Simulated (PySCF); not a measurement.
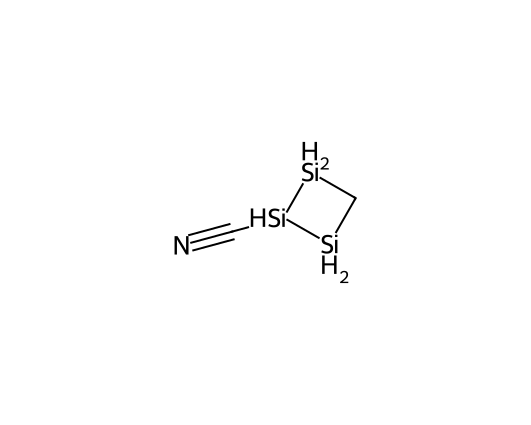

**Write the SMILES.**

N#C[SiH]1[SiH2]C[SiH2]1

**Give the formula, hydrogens included.**

C2H7NSi3.

**An optimisation with GFN2-xTB gave a structure of which point group?**

Cs.

The parts below concern this one geometry. Atoms keep their numbers from picture to picture. Computed geometry: GFN2-xTB optimisation. No frequency run is at hand to confirm it as a minimum.

### Shape

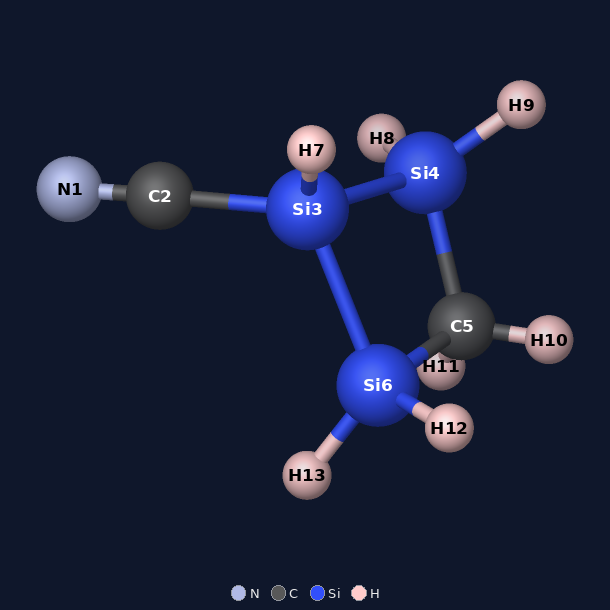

The atoms are numbered. No frequency run is at hand to confirm it as a minimum.

Give the bond lengths.

```tsv
bond	length (Å)	order
N1–C2	1.148	triple
C2–Si3	1.864	single
Si3–Si4	2.350	single
Si3–Si6	2.349	single
Si3–H7	1.472	single
Si4–C5	1.934	single
Si4–H8	1.465	single
Si4–H9	1.468	single
C5–Si6	1.934	single
C5–H10	1.090	single
C5–H11	1.090	single
Si6–H12	1.468	single
Si6–H13	1.465	single
```

### Spin–spin coupling

No frequency run is at hand to confirm it as a minimum. Method: B3LYP/pcJ-1 indirect spin-spin coupling, non-relativistic, gas phase (PySCF 2.14.0). Isotopes: 13C, 1H, 15N, 29Si.

Give the spin–spin coupling constants of these pairs, with the number of bonds between them: Si4/H8, Si4/C5, Si6/H13, Si3/H12, N1/H7, Si4/H12.

```tsv
pair	bonds apart	J (Hz)
Si4, H8	1	−227.6
Si4, C5	1	−37.5
Si6, H13	1	−228.3
Si3, H12	2	−11.7
N1, H7	3	−1.4
Si4, H12	3	−5.6
```

### Dipole moment

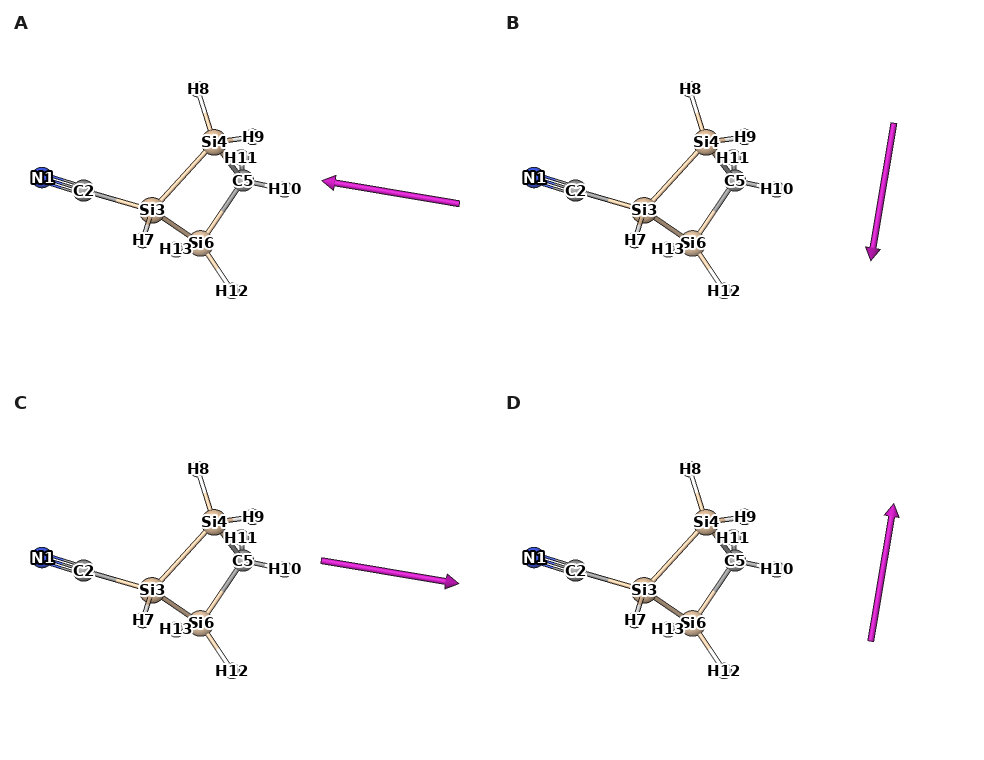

The same molecule four times, each with an arrow. No frequency run is at hand to confirm it as a minimum. Properties computed with B3LYP/pcJ-1, gas phase (PySCF 2.14.0).

**Which arrow points along the dipole moment, from the negative to the positive end?**

C. The dipole moment is 4.23 D; it points from the side of N1 to the side of H10 (the outermost atoms at the two ends).

### Quadrupole coupling

No frequency run is at hand to confirm it as a minimum. Electric field gradients from the ground-state density, B3LYP/pcJ-1 (PySCF 2.14.0), non-relativistic apart from any core potentials.

Give the largest field-gradient component, the quadrupole coupling constant and the asymmetry for 14N at N1 (Q = 20.44 mb), 2H at H7 (Q = 2.86 mb), 2H at H8 (Q = 2.86 mb).

```
atom  V_zz (a.u.)  e²qQ/h (MHz)     η
  N1       −1.127         −5.41  0.00
  H7        0.154         0.104  0.03
  H8        0.159         0.107  0.02
```

The geometry is semi-empirical. Around Si such bond lengths and angles can be off by a tenth of an ångström or more and by several degrees, and values that hang on the shape move with them.

The B3LYP/pcJ-1 indirect spin-spin coupling run behind this (13 atoms in its input) needed 94 s (wall time) on one thread of Arm Neoverse V2, with a peak memory of 0.99 GiB. The host was shared with other jobs.
